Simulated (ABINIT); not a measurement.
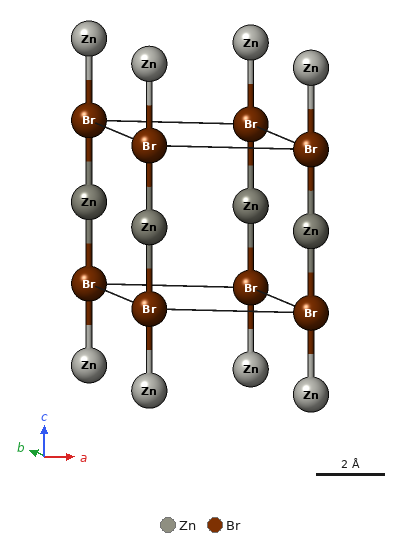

The structure as given in the input (ball-and-stick view of the cell of the calculation, seen slightly off an axis; neighbours outside the cell are drawn fainter). An atom can appear more than once, as a periodic image.

# Phonon calculation of ZnBr (part 1 of 2)

ZnBr (P6/mmm, 2 atoms in the cell), computed with Kohn-Sham DFT of a periodic cell, PBE with D3(BJ), unnamed-code PAW PBE default generated set, frozen core, no spin polarisation (ABINIT 10.8.3).

The structure was built on a prototype by a generator; it need not be a known phase. The run did not end well. The geometry was changed: volume scaled by 0.96.

### Input
```
# Datasets
ndtset 2

# Pseudopotentials
pp_dirpath "./"
pseudos "Zn.GGA_PBE-dft.xml, Br.GGA_PBE-dft.xml"

# Structure
acell 4.8521538781 4.8521575986 4.9190868738 Angstrom
rprim
     1.0000000000     0.0000000000     0.0000000000
    -0.5000006332     0.8660250382     0.0000000000
     0.0000000000     0.0000000000     1.0000000000
ntypat 2
znucl 30 35
natom 2
typat 1 2
chkprim 0
chksymtnons 0
tolsym 1.0e-6
xred
            0.0            0.0            1/2
            0.0            0.0            0.0

# Plane-wave basis
ecut 14.0
pawecutdg 28.0
pawxcdev 0
pawovlp 30

# k points
ngkpt 4 4 4
nshiftk 1
shiftk 0.0 0.0 0.5

# Exchange and correlation
ixc 11
vdw_xc 7

# Bands and occupations
nband 18
occopt 3
tsmear 0.00367493

# SCF cycle
nstep 80
diemix 0.1

# Output
prteig 0
prtebands 0
prtwf 0
prtden 0
prtpot 0

# Dataset 1: ground state
kptopt1 1
tolvrs1 1.0e-11
prtwf1 1
tolwfr1 1.0e-14
nbdbuf1 4
nline1 6

# Dataset 2: response at q = 0 to atomic displacements
rfphon2 1
rfatpol2 1 2
rfdir2 1 1 1
getwfk2 1
kptopt2 2
nqpt2 1
qpt2 0.0 0.0 0.0
tolvrs2 1.0e-5
```

Hardware: 1 thread of Intel Xeon (Granite Rapids), 32 GiB of memory available, shared host.

Run as:
```bash
abinit run.abi > log 2>&1
```

### Log
```
.Version 10.8.3 of ABINIT
 DATASET    1 : space group Cm m m (# 65); Bravais oC (1-face-center ortho.)
================================================================================
 Values of the parameters that define the memory need for DATASET  1.
     intxc =       0    ionmov =       0      iscf =      17    lmnmax =      30
     lnmax =       8     mgfft =      32  mpssoang =       4    mqgrid =    3001
     natom =       2  nloc_mem =       2    nspden =       1   nspinor =       1
    nsppol =       1      nsym =       8    n1xccc =       1    ntypat =       2
    occopt =       3   xclevel =       2
       mpw =        1702          nfft =       32768          nkpt =          14
 PAW method is used; the additional fine FFT grid is defined by:
   mgfftf=        48    nfftf =     97200
================================================================================
================================================================================

 DATASET    2 : space group Cm m m (# 65); Bravais oC (1-face-center ortho.)
================================================================================
 Values of the parameters that define the memory need for DATASET  2 (RF).
     intxc =       0      iscf =       7    lmnmax =      30     lnmax =       8
     mgfft =      32  mpssoang =       4    mqgrid =    3001     natom =       2
  nloc_mem =       2    nspden =       1   nspinor =       1    nsppol =       1
      nsym =       8    n1xccc =       1    ntypat =       2    occopt =       3
   xclevel =       2
      nfft =       32768          nkpt =          32
================================================================================
================================================================================

--------------------------------------------------------------------------------
------------- Echo of variables that govern the present computation ------------
--------------------------------------------------------------------------------
 -outvars: echo values of preprocessed input variables --------
            acell      9.1692454657E+00  9.1692454657E+00  9.2957269810E+00 Bohr
              amu      6.53900000E+01  7.99040000E+01
          chkprim           0
      chksymtnons           0
           diemix      1.00000000E-01
             ecut      1.40000000E+01 Hartree
           getwfk1          0
           getwfk2          1
             iscf1         17
             iscf2          7
              ixc          11
           jdtset        1    2
           kptopt1          1
           kptopt2          2
         kptrlatt        4    0    0      0    4    0      0    0    4
          kptrlen      3.66769586E+01
            natom           2
            nband1         18
            nband2         18
           nbdbuf1          4
           nbdbuf2          2
           ndtset           2
            ngfft          32      32      32
          ngfftdg          45      45      48
             nkpt1         14
             nkpt2         32
            nline1          6
            nline2          4
             nqpt1          0
             nqpt2          1
            nstep          80
             nsym           8
           ntypat           2
           occopt           3
        optdriver1          0
        optdriver2          1
        pawecutdg      2.80000000E+01 Hartree
          pawovlp      3.0000000000E+01
         pawxcdev           0
           prtden           0
        prtebands           0
           prteig           0
            prtwf1          1
            prtwf2          0
           rfphon1          0
           rfphon2          1
            rprim      1.0000000000E+00 -2.2134642263E-07  0.0000000000E+00
                      -5.0000044151E-01  8.6602514888E-01  0.0000000000E+00
                       0.0000000000E+00  0.0000000000E+00  1.0000000000E+00
           shiftk      0.00000000E+00  0.00000000E+00  5.00000000E-01
          spgroup          65
           tolsym      1.00000000E-06
           tolvrs1     1.00000000E-11
           tolvrs2     1.00000000E-05
           tolwfr1     1.00000000E-14
           tolwfr2     0.00000000E+00
           tsmear      3.67493000E-03 Hartree
            typat      1  2
           useylm           1
           vdw_xc           7
           xangst      0.0000000000E+00  0.0000000000E+00  2.4595434369E+00
                       0.0000000000E+00  0.0000000000E+00  0.0000000000E+00
            xcart      0.0000000000E+00  0.0000000000E+00  4.6478634905E+00
                       0.0000000000E+00  0.0000000000E+00  0.0000000000E+00
             xred      0.0000000000E+00  0.0000000000E+00  5.0000000000E-01
                       0.0000000000E+00  0.0000000000E+00  0.0000000000E+00
            znucl       30.00000   35.00000

================================================================================

 chkinp: Checking input parameters for consistency, jdtset=   1.

 chkinp: Checking input parameters for consistency, jdtset=   2.

================================================================================
== DATASET  1 ==================================================================

--- !DatasetInfo
iteration_state: {dtset: 1, }
dimensions: {natom: 2, nkpt: 14, mband: 18, nsppol: 1, nspinor: 1, nspden: 1, mpw: 1702, }
cutoff_energies: {ecut:  14.0, pawecutdg:  28.0, }
electrons: {nelect:   1.90000000E+01, charge:   0.00000000E+00, occopt:   3.00000000E+00, tsmear:   3.67493000E-03, }
meta: {optdriver: 0, ionmov: 0, optcell: 0, iscf: 17, paral_kgb: 0, }
...

 Exchange-correlation functional for the present dataset will be:
  GGA: Perdew-Burke-Ernzerhof functional - ixc=11
  J.P.Perdew, K.Burke, M.Ernzerhof, PRL 77, 3865 (1996)

 Real(R)+Recip(G) space primitive vectors, cartesian coordinates (Bohr,Bohr^-1):
 R(1)=  9.1692455 -0.0000020  0.0000000  G(1)=  0.1090602  0.0629660  0.0000000
 R(2)= -4.5846268  7.9407972  0.0000000  G(2)=  0.0000000  0.1259320  0.0000000
 R(3)=  0.0000000  0.0000000  9.2957270  G(3)=  0.0000000  0.0000000  0.1075763
 Unit cell volume ucvol=  6.7683219E+02 bohr^3
 Angles (23,13,12)=  9.00000000E+01  9.00000000E+01  1.20000042E+02 degrees

 Coarse grid specifications (used for wave-functions):

 getcut: wavevector=  0.0000  0.0000  0.0000  ngfft=  32  32  32
         ecut(hartree)=     14.000   => boxcut(ratio)=   2.04380

 Fine grid specifications (used for densities):

 getcut: wavevector=  0.0000  0.0000  0.0000  ngfft=  45  45  48
         ecut(hartree)=     28.000   => boxcut(ratio)=   2.01454

--- Pseudopotential description ------------------------------------------------
- pspini: atom type   1  psp file is ./Zn.GGA_PBE-dft.xml
 Pseudopotential format is: paw10
 basis_size (lnmax)=  8 (lmn_size= 30), orbitals=   0   0   1   1   2   2   2   3
 Spheres core radius: rc_sph= 2.63805767
 Shapefunction is NUMERIC type: directly read from atomic data file
 Radius for shape functions =  2.63805767
 Compensation charge density is not taken into account in XC energy/potential

- pspini: atom type   2  psp file is ./Br.GGA_PBE-dft.xml
 Pseudopotential format is: paw10
 basis_size (lnmax)=  6 (lmn_size= 18), orbitals=   0   0   1   1   2   2
 Spheres core radius: rc_sph= 2.63805767
 Shapefunction is NUMERIC type: directly read from atomic data file
 Radius for shape functions =  2.63805767
 Compensation charge density is not taken into account in XC energy/potential

   5.48190741E+02                                ecore*ucvol(ha*bohr**3)
--------------------------------------------------------------------------------

================================================================================

--- !BeginCycle
iteration_state: {dtset: 1, }
solver: {iscf: 17, nstep: 80, nline: 6, wfoptalg: 10, }
tolerances: {tolwfr: 1.00E-14, tolvrs: 1.00E-11, }
...

     iter   Etot(hartree)      deltaE(h)  residm     nres2
 ETOT  1  -77.909147788702    -7.791E+01 7.774E-02 6.704E-01
 ETOT  2  -77.937705150831    -2.856E-02 1.153E-05 4.964E-01
 ETOT  3  -77.933923168949     3.782E-03 5.240E-04 2.810E-01
 ETOT  4  -77.930547159162     3.376E-03 7.445E-04 1.169E-01
 ETOT  5  -77.929720573716     8.266E-04 5.258E-05 5.845E-02
 ETOT  6  -77.928761499971     9.591E-04 7.012E-04 3.573E-02
 ETOT  7  -77.928809487627    -4.799E-05 3.513E-05 5.817E-03
 ETOT  8  -77.928738311314     7.118E-05 1.865E-06 3.375E-03
 ETOT  9  -77.928762686946    -2.438E-05 4.002E-06 3.289E-03
 ETOT 10  -77.928770359489    -7.673E-06 1.885E-05 3.062E-04
[... 46 further cycles ...]
 ETOT 57  -77.928795708045    -9.379E-13 9.996E-15 6.350E-11
 ETOT 58  -77.928795708044     2.842E-13 9.916E-15 5.186E-11
 ETOT 59  -77.928795708043     1.023E-12 9.968E-15 4.191E-11
 ETOT 60  -77.928795708041     2.700E-12 9.869E-15 3.434E-11
 ETOT 61  -77.928795708038     2.387E-12 9.957E-15 2.811E-11
 ETOT 62  -77.928795708036     2.245E-12 9.986E-15 2.327E-11
 ETOT 63  -77.928795708032     3.652E-12 9.980E-15 1.922E-11
 ETOT 64  -77.928795708031     1.734E-12 9.991E-15 1.554E-11
 ETOT 65  -77.928795708028     2.530E-12 9.994E-15 1.216E-11
 ETOT 66  -77.928795708026     2.061E-12 9.605E-15 9.888E-12

 At SCF step   66  max residual=  9.60E-15 < tolwfr=  1.00E-14 AND nres2   =  9.89E-12 < tolvrs=  1.00E-11 =>converged.

 Cartesian components of stress tensor (hartree/bohr^3)
  sigma(1 1)=  1.31256984E-05  sigma(3 2)=  0.00000000E+00
  sigma(2 2)=  1.31265944E-05  sigma(3 1)=  0.00000000E+00
  sigma(3 3)= -2.64391878E-05  sigma(2 1)=  7.75948697E-10

--- !ResultsGS
iteration_state: {dtset: 1, }
comment   : Summary of ground state results
lattice_vectors:
- [  9.1692455,  -0.0000020,   0.0000000, ]
- [ -4.5846268,   7.9407972,   0.0000000, ]
- [  0.0000000,   0.0000000,   9.2957270, ]
lattice_lengths: [   9.16925,    9.16925,    9.29573, ]
lattice_angles: [ 90.000,  90.000, 120.000, ] # degrees, (23, 13, 12)
lattice_volume:   6.7683219E+02
convergence: {deltae:  2.061E-12, res2:  9.888E-12, residm:  9.605E-15, diffor: null, }
etotal    :  -7.79287957E+01
entropy   :   0.00000000E+00
fermie    :  -1.34609054E-02
cartesian_stress_tensor: # hartree/bohr^3
- [  1.31256984E-05,   7.75948697E-10,   0.00000000E+00, ]
- [  7.75948697E-10,   1.31265944E-05,   0.00000000E+00, ]
- [  0.00000000E+00,   0.00000000E+00,  -2.64391878E-05, ]
pressure_GPa:   1.8329E-03
xred      :
- [  0.0000E+00,   0.0000E+00,   5.0000E-01, Zn]
- [  0.0000E+00,   0.0000E+00,   0.0000E+00, Br]
cartesian_forces: # hartree/bohr
- [ -0.00000000E+00,  -0.00000000E+00,  -0.00000000E+00, ]
- [ -0.00000000E+00,  -0.00000000E+00,  -0.00000000E+00, ]
force_length_stats: {min:   0.00000000E+00, max:   0.00000000E+00, mean:   0.00000000E+00, }
...

 Integrated electronic density in atomic spheres:
 ------------------------------------------------
 Atom  Sphere_radius  Integrated_density
    1        2.63806         11.17226040
    2        2.63806          6.07128228

================================================================================

 ----iterations are completed or convergence reached----

 Mean square residual over all n,k,spin=   45.037E-16; max=  96.046E-16
 reduced coordinates (array xred) for    2 atoms
       0.000000000000      0.000000000000      0.500000000000
       0.000000000000      0.000000000000      0.000000000000
 rms dE/dt=  0.0000E+00; max dE/dt=  0.0000E+00; dE/dt below (all hartree)
    1       0.000000000000      0.000000000000      0.000000000000
    2       0.000000000000      0.000000000000      0.000000000000

 cartesian coordinates (angstrom) at end:
    1      0.00000000000000     0.00000000000000     2.45954343690000
    2      0.00000000000000     0.00000000000000     0.00000000000000

 cartesian forces (hartree/bohr) at end:
    1     -0.00000000000000    -0.00000000000000    -0.00000000000000
    2     -0.00000000000000    -0.00000000000000    -0.00000000000000
 frms,max,avg= 0.0000000E+00 0.0000000E+00   0.000E+00  0.000E+00  0.000E+00 h/b

 cartesian forces (eV/Angstrom) at end:
    1     -0.00000000000000    -0.00000000000000    -0.00000000000000
    2     -0.00000000000000    -0.00000000000000    -0.00000000000000
 frms,max,avg= 0.0000000E+00 0.0000000E+00   0.000E+00  0.000E+00  0.000E+00 e/A
 length scales=  9.169245465710  9.169245465710  9.295726981030 bohr
              =  4.852155738338  4.852155738338  4.919086873800 angstroms
 Fermi (or HOMO) energy (hartree) =  -0.01346   Average Vxc (hartree)=  -0.22046
 Eigenvalues (hartree) for nkpt=  14  k points:
 kpt#   1, nband= 18, wtk=  0.03125, kpt=  0.0000  0.0000  0.1250 (reduced coord)
  -0.58919   -0.27708   -0.27525   -0.27525   -0.27441   -0.27441   -0.20224   -0.12397
  -0.12397   -0.07480    0.13582    0.17803    0.17803    0.25735    0.25735    0.26030
   0.32970    0.34978
      occupation numbers for kpt#   1
   2.00000    2.00000    2.00000    2.00000    2.00000    2.00000    2.00000    2.00000
   2.00000    2.00000    0.00000    0.00000    0.00000    0.00000    0.00000    0.00000
   0.00000    0.00000
 prteigrs : prtvol=0 or 1, do not print more k-points.

--- !EnergyTerms
iteration_state     : {dtset: 1, }
comment             : Components of total free energy in Hartree
kinetic             :  9.61008805181059E+00
hartree             :  4.22532248822425E+01
xc                  : -1.46686446906604E+01
Ewald energy        : -3.40452651063385E+01
psp_core            :  8.09935975252381E-01
local_psp           : -1.03643802045167E+02
PAW spherical_terms :  2.17636312837057E+01
VdWaals_dft_d       : -7.96282046136657E-03
internal            : -7.79287944696157E+01
'-kT*entropy'       : -1.17885626678954E-06
total_energy        : -7.79287956484720E+01
total_energy_eV     : -2.12055055807469E+03
...
```

Run time: the PBE+D3(BJ) phonon run behind this lasted 24 min of wall time on one thread of Intel Xeon 6975P-C (Granite Rapids). The machine was shared with other jobs, which can slow a run.
